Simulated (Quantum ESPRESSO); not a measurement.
**Relaxation of cell and atoms of GaP (part 1 of 2)**

System: GaP (F-43m, 2 atoms in the cell).
Method: Kohn-Sham DFT of a periodic cell, PBE, SSSP 1.3 efficiency PBE, no spin polarisation (Quantum ESPRESSO 7.5).

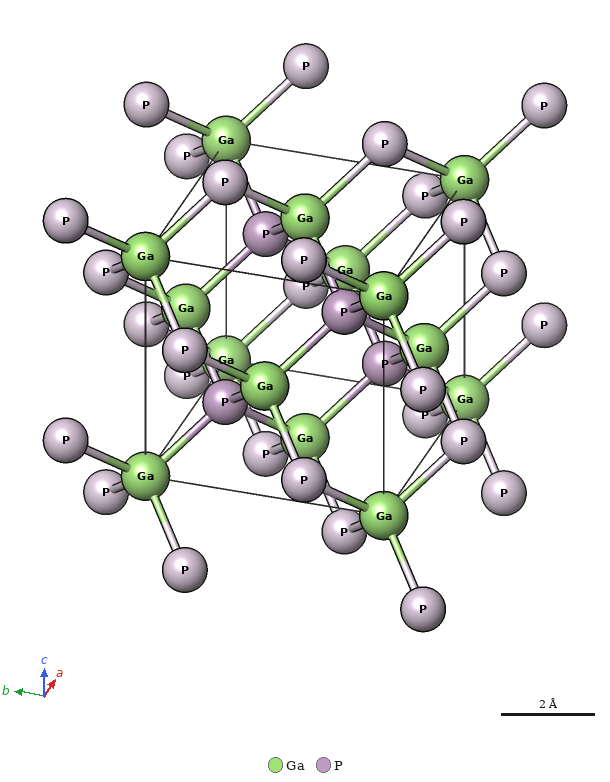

*The structure as given in the input (ball-and-stick view of the cell 4 times as large as that of the calculation, set on its symmetry axes, seen at an oblique angle; neighbours outside the cell are drawn fainter).*

Near neighbours in the crystal (not all of them lie inside the picture): Ga has 4 P at 2.36 Å; P has 4 Ga at 2.36 Å.

## Input
```
&CONTROL
  calculation = 'vc-relax'
  prefix = 'pwscf'
  outdir = './tmp'
  pseudo_dir = './pseudo'
  tprnfor = .true.
  tstress = .true.
  disk_io = 'low'
  nstep = 40
  forc_conv_thr = 0.0004
  etot_conv_thr = 1d-05
/
&SYSTEM
  ibrav = 0
  nat = 2
  ntyp = 2
  ecutwfc = 70
  ecutrho = 560
  nbnd = 15
  occupations = 'fixed'
/
&ELECTRONS
  conv_thr = 4d-10
  electron_maxstep = 120
  mixing_beta = 0.5
/
&IONS
  ion_dynamics = 'bfgs'
/
&CELL
  cell_dynamics = 'bfgs'
  press = 60
  press_conv_thr = 0.3
/
ATOMIC_SPECIES
Ga    69.7230 Ga.pbe-dn-kjpaw_psl.1.0.0.UPF
P     30.9738 P.pbe-n-rrkjus_psl.1.0.0.UPF
CELL_PARAMETERS angstrom
   0.0000000000    2.7250000000    2.7250000000
   2.7250000000    0.0000000000    2.7250000000
   2.7250000000    2.7250000000    0.0000000000
ATOMIC_POSITIONS crystal
Ga     0.0000000000    0.0000000000    0.0000000000
P      0.2500000000    0.2500000000    0.2500000000
K_POINTS automatic
10 10 10 0 0 0
```

Run on 1 thread of AMD EPYC 7571, 64 GiB of memory available, shared host.

Launch command:
```bash
OMP_NUM_THREADS=1 pw.x -in pw.in > pw.out
```

## The program's output
```
This program is part of the open-source Quantum ESPRESSO suite
     for quantum simulation of materials; please cite
         "P. Giannozzi et al., J. Phys.:Condens. Matter 21 395502 (2009);
         "P. Giannozzi et al., J. Phys.:Condens. Matter 29 465901 (2017);
         "P. Giannozzi et al., J. Chem. Phys. 152 154105 (2020);
          URL
     in publications or presentations arising from this work. More details at

     file Ga.pbe-dn-kjpaw_psl.1.0.0.UPF: wavefunction(s)  4S renormalized
     Message from routine setup:
     using ibrav=0 with symmetry is DISCOURAGED, use correct ibrav instead

     G-vector sticks info
     --------------------
     sticks:   dense  smooth     PW     G-vecs:    dense   smooth      PW
     Sum        2053    1027    313                61239    21595    3527

     Using Slab Decomposition

     bravais-lattice index     =            0
     lattice parameter (alat)  =       7.2825  a.u.
     unit-cell volume          =     273.1028 (a.u.)^3
     number of atoms/cell      =            2
     number of atomic types    =            2
     number of electrons       =        18.00
     number of Kohn-Sham states=           15
     kinetic-energy cutoff     =      70.0000  Ry
     charge density cutoff     =     560.0000  Ry
     scf convergence threshold =      4.0E-10
     mixing beta               =       0.5000
     number of iterations used =            8  plain     mixing
     energy convergence thresh.=      1.0E-05
     force convergence thresh. =      4.0E-04
     press convergence thresh. =      3.0E-01
     Exchange-correlation= PBE
                           (   1   4   3   4   0   0   0)
     nstep                     =           40

     celldm(1)=   7.282498  celldm(2)=   0.000000  celldm(3)=   0.000000
     celldm(4)=   0.000000  celldm(5)=   0.000000  celldm(6)=   0.000000

     crystal axes: (cart. coord. in units of alat)
               a(1) = (   0.000000   0.707107   0.707107 )
               a(2) = (   0.707107   0.000000   0.707107 )
               a(3) = (   0.707107   0.707107   0.000000 )

     reciprocal axes: (cart. coord. in units 2 pi/alat)
               b(1) = ( -0.707107  0.707107  0.707107 )
               b(2) = (  0.707107 -0.707107  0.707107 )
               b(3) = (  0.707107  0.707107 -0.707107 )

     PseudoPot. # 1 for Ga read from file:
     Ga.pbe-dn-kjpaw_psl.1.0.0.UPF
     Pseudo is Projector augmented-wave + core cor, Zval = 13.0
     Generated using "atomic" code by A. Dal Corso  v.5.1
     Shape of augmentation charge: PSQ
     Using radial grid of 1205 points,  6 beta functions with:
                l(1) =   0
                l(2) =   0
                l(3) =   1
                l(4) =   1
                l(5) =   2
                l(6) =   2
     Q(r) pseudized with 0 coefficients

     PseudoPot. # 2 for P  read from file:
     P.pbe-n-rrkjus_psl.1.0.0.UPF
     Pseudo is Ultrasoft + core correction, Zval =  5.0
     Generated using "atomic" code by A. Dal Corso  v.5.1
     Using radial grid of 1147 points,  6 beta functions with:
                l(1) =   0
                l(2) =   0
                l(3) =   1
                l(4) =   1
                l(5) =   2
                l(6) =   2
     Q(r) pseudized with 0 coefficients

     atomic species   valence    mass     pseudopotential
     Ga               13.00    69.72300     Ga( 1.00)
     P                 5.00    30.97380     P ( 1.00)

     24 Sym. Ops. (no inversion) found

   Cartesian axes

     site n.     atom                  positions (alat units)
         1        Ga     tau(   1) = (   0.0000000   0.0000000   0.0000000  )
         2        P      tau(   2) = (   0.3535534   0.3535534   0.3535534  )

     number of k points=    47
                       cart. coord. in units 2pi/alat
        k(    1) = (   0.0000000   0.0000000   0.0000000), wk =   0.0020000
        k(    2) = (   0.0707107   0.0707107  -0.0707107), wk =   0.0160000
        k(    3) = (   0.1414214   0.1414214  -0.1414214), wk =   0.0160000
        k(    4) = (   0.2121320   0.2121320  -0.2121320), wk =   0.0160000
        k(    5) = (   0.2828427   0.2828427  -0.2828427), wk =   0.0160000
        k(    6) = (  -0.3535534  -0.3535534   0.3535534), wk =   0.0080000
        k(    7) = (   0.1414214  -0.0000000   0.0000000), wk =   0.0120000
        k(    8) = (   0.2121320   0.0707107  -0.0707107), wk =   0.0480000
        k(    9) = (   0.2828427   0.1414214  -0.1414214), wk =   0.0480000
        k(   10) = (   0.3535534   0.2121320  -0.2121320), wk =   0.0480000
        k(   11) = (  -0.2828427  -0.4242641   0.4242641), wk =   0.0480000
        k(   12) = (  -0.2121320  -0.3535534   0.3535534), wk =   0.0480000
        k(   13) = (  -0.1414214  -0.2828427   0.2828427), wk =   0.0480000
        k(   14) = (  -0.0707107  -0.2121320   0.2121320), wk =   0.0480000
        k(   15) = (   0.0000000  -0.1414214   0.1414214), wk =   0.0240000
        k(   16) = (   0.2828427  -0.0000000   0.0000000), wk =   0.0120000
        k(   17) = (   0.3535534   0.0707107  -0.0707107), wk =   0.0480000
        k(   18) = (   0.4242641   0.1414214  -0.1414214), wk =   0.0480000
        k(   19) = (  -0.2121320  -0.4949747   0.4949747), wk =   0.0480000
        k(   20) = (  -0.1414214  -0.4242641   0.4242641), wk =   0.0480000
        k(   21) = (  -0.0707107  -0.3535534   0.3535534), wk =   0.0480000
        k(   22) = (   0.0000000  -0.2828427   0.2828427), wk =   0.0240000
        k(   23) = (   0.4242641   0.0000000  -0.0000000), wk =   0.0120000
        k(   24) = (   0.4949747   0.0707107  -0.0707107), wk =   0.0480000
        k(   25) = (  -0.1414214  -0.5656854   0.5656854), wk =   0.0480000
        k(   26) = (  -0.0707107  -0.4949747   0.4949747), wk =   0.0480000
        k(   27) = (  -0.0000000  -0.4242641   0.4242641), wk =   0.0240000
        k(   28) = (   0.5656854  -0.0000000   0.0000000), wk =   0.0120000
        k(   29) = (  -0.0707107  -0.6363961   0.6363961), wk =   0.0480000
        k(   30) = (   0.0000000  -0.5656854   0.5656854), wk =   0.0240000
        k(   31) = (  -0.7071068   0.0000000   0.0000000), wk =   0.0060000
        k(   32) = (   0.2828427   0.1414214   0.0000000), wk =   0.0480000
        k(   33) = (   0.3535534   0.2121320  -0.0707107), wk =   0.0960000
        k(   34) = (  -0.2828427  -0.4242641   0.5656854), wk =   0.0960000
        k(   35) = (  -0.2121320  -0.3535534   0.4949747), wk =   0.0480000
        k(   36) = (   0.4242641   0.1414214  -0.0000000), wk =   0.0480000
        k(   37) = (  -0.2121320  -0.4949747   0.6363961), wk =   0.0960000
        k(   38) = (  -0.1414214  -0.4242641   0.5656854), wk =   0.0960000
        k(   39) = (  -0.0707107  -0.3535534   0.4949747), wk =   0.0960000
        k(   40) = (   0.0000000  -0.2828427   0.4242641), wk =   0.0480000
        k(   41) = (  -0.1414214  -0.5656854   0.7071068), wk =   0.0480000
        k(   42) = (  -0.0707107  -0.4949747   0.6363961), wk =   0.0960000
        k(   43) = (  -0.0000000  -0.4242641   0.5656854), wk =   0.0480000
        k(   44) = (  -0.7071068   0.1414214   0.0000000), wk =   0.0240000
        k(   45) = (  -0.1414214  -0.4242641   0.7071068), wk =   0.0480000
        k(   46) = (  -0.0707107  -0.3535534   0.6363961), wk =   0.0480000
        k(   47) = (  -0.7071068   0.2828427   0.0000000), wk =   0.0240000

     Dense  grid:    61239 G-vectors     FFT dimensions: (  60,  60,  60)

     Smooth grid:    21595 G-vectors     FFT dimensions: (  40,  40,  40)

     Initial potential from superposition of free atoms

     starting charge      17.9969, renormalised to      18.0000
     Starting wfcs are   13 randomized atomic wfcs +    2 random wfcs

     Self-consistent Calculation

     iteration #  1     ecut=    70.00 Ry     beta= 0.50
     Davidson diagonalization with overlap
     ethr =  1.00E-02,  avg # of iterations =  5.7

     Threshold (ethr) on eigenvalues was too large:
     Diagonalizing with lowered threshold

     Davidson diagonalization with overlap
     ethr =  3.62E-04,  avg # of iterations =  7.0

     total energy              =    -292.01561127 Ry
     estimated scf accuracy    <       0.07358239 Ry

     iteration #  2     ecut=    70.00 Ry     beta= 0.50
     Davidson diagonalization with overlap
     ethr =  4.09E-04,  avg # of iterations =  2.3

     total energy              =    -292.02923193 Ry
     estimated scf accuracy    <       0.00675847 Ry

     iteration #  3     ecut=    70.00 Ry     beta= 0.50
     Davidson diagonalization with overlap
     c_bands:  1 eigenvalues not converged
     ethr =  3.75E-05,  avg # of iterations =  8.0

     total energy              =    -292.03319969 Ry
     estimated scf accuracy    <       0.00380734 Ry

     iteration #  4     ecut=    70.00 Ry     beta= 0.50
     Davidson diagonalization with overlap
     ethr =  2.12E-05,  avg # of iterations =  2.0

     total energy              =    -292.03346416 Ry
     estimated scf accuracy    <       0.00073178 Ry

     iteration #  5     ecut=    70.00 Ry     beta= 0.50
     Davidson diagonalization with overlap
     ethr =  4.07E-06,  avg # of iterations =  5.5

     total energy              =    -292.03366041 Ry
     estimated scf accuracy    <       0.00003746 Ry

     iteration #  6     ecut=    70.00 Ry     beta= 0.50
     Davidson diagonalization with overlap
     c_bands:  1 eigenvalues not converged
     ethr =  2.08E-07,  avg # of iterations =  6.4

     total energy              =    -292.03369586 Ry
     estimated scf accuracy    <       0.00000208 Ry

     iteration #  7     ecut=    70.00 Ry     beta= 0.50
     Davidson diagonalization with overlap
     ethr =  1.15E-08,  avg # of iterations =  5.4

     total energy              =    -292.03369821 Ry
     estimated scf accuracy    <       0.00000038 Ry

     iteration #  8     ecut=    70.00 Ry     beta= 0.50
     Davidson diagonalization with overlap
     ethr =  2.13E-09,  avg # of iterations =  3.7

     total energy              =    -292.03369837 Ry
     estimated scf accuracy    <       0.00000003 Ry

     iteration #  9     ecut=    70.00 Ry     beta= 0.50
     Davidson diagonalization with overlap
     ethr =  1.81E-10,  avg # of iterations =  5.2

     total energy              =    -292.03369839 Ry
     estimated scf accuracy    <          2.8E-09 Ry

     iteration # 10     ecut=    70.00 Ry     beta= 0.50
     Davidson diagonalization with overlap
     ethr =  1.58E-11,  avg # of iterations =  5.0

     total energy              =    -292.03369840 Ry
     estimated scf accuracy    <          5.1E-10 Ry

[... 56 further cycles ...]
     iteration #  9     ecut=    70.00 Ry     beta= 0.50
     Davidson diagonalization with overlap
     ethr =  5.05E-09,  avg # of iterations =  7.7

     total energy              =    -292.03078874 Ry
     estimated scf accuracy    <       0.00004435 Ry

     iteration # 10     ecut=    70.00 Ry     beta= 0.50
     Davidson diagonalization with overlap
     ethr =  5.05E-09,  avg # of iterations =  6.0

     total energy              =    -292.03078927 Ry
     estimated scf accuracy    <       0.00000471 Ry

     iteration # 11     ecut=    70.00 Ry     beta= 0.50
     Davidson diagonalization with overlap
     ethr =  5.05E-09,  avg # of iterations =  4.9

     total energy              =    -292.03078998 Ry
     estimated scf accuracy    <       0.00000003 Ry

     iteration # 12     ecut=    70.00 Ry     beta= 0.50
     Davidson diagonalization with overlap
     ethr =  1.45E-10,  avg # of iterations =  4.6

     total energy              =    -292.03079001 Ry
     estimated scf accuracy    <       0.00000003 Ry

     iteration # 13     ecut=    70.00 Ry     beta= 0.50
     Davidson diagonalization with overlap
     ethr =  1.45E-10,  avg # of iterations =  1.0

     total energy              =    -292.03079001 Ry
     estimated scf accuracy    <       0.00000002 Ry

     iteration # 14     ecut=    70.00 Ry     beta= 0.50
     Davidson diagonalization with overlap
     ethr =  9.19E-11,  avg # of iterations =  1.3

     total energy              =    -292.03079001 Ry
     estimated scf accuracy    <          3.1E-09 Ry

     iteration # 15     ecut=    70.00 Ry     beta= 0.50
     Davidson diagonalization with overlap
     ethr =  1.71E-11,  avg # of iterations =  5.0

     total energy              =    -292.03079001 Ry
     estimated scf accuracy    <          3.8E-10 Ry

     iteration # 16     ecut=    70.00 Ry     beta= 0.50
     Davidson diagonalization with overlap
     ethr =  2.12E-12,  avg # of iterations =  3.4

     total energy              =    -292.03079001 Ry
     estimated scf accuracy    <          7.3E-10 Ry

     iteration # 17     ecut=    70.00 Ry     beta= 0.50
     Davidson diagonalization with overlap
     ethr =  2.12E-12,  avg # of iterations =  1.0

     total energy              =    -292.03079001 Ry
     estimated scf accuracy    <          4.0E-10 Ry

     iteration # 18     ecut=    70.00 Ry     beta= 0.50
     Davidson diagonalization with overlap
     ethr =  2.12E-12,  avg # of iterations =  1.3

     End of self-consistent calculation

          k = 0.0000 0.0000 0.0000 (  2637 PWs)   bands (ev):

    -7.0392  -7.0392  -7.0392  -6.9284  -6.9284  -5.2154   7.5672   7.5672
     7.5672   9.7099  11.4418  11.4418  11.4418  16.5508  17.3469

          k = 0.0716 0.0716-0.0716 (  2652 PWs)   bands (ev):

    -7.0504  -7.0357  -7.0357  -6.9284  -6.9284  -5.0782   6.3842   7.4028
     7.4028  10.2020  11.6908  11.6908  11.8355  16.8777  16.8777

          k = 0.1432 0.1432-0.1432 (  2623 PWs)   bands (ev):

    -7.0769  -7.0272  -7.0272  -6.9279  -6.9279  -4.6814   4.5196   7.0495
     7.0495  10.0375  12.1662  12.1662  13.2848  16.4561  16.4561
```

The PBE cell relaxation behind this (2 atoms in its input) took 12 min of wall time on one thread of AMD EPYC 7571. The machine was shared with other jobs, which can slow a run.
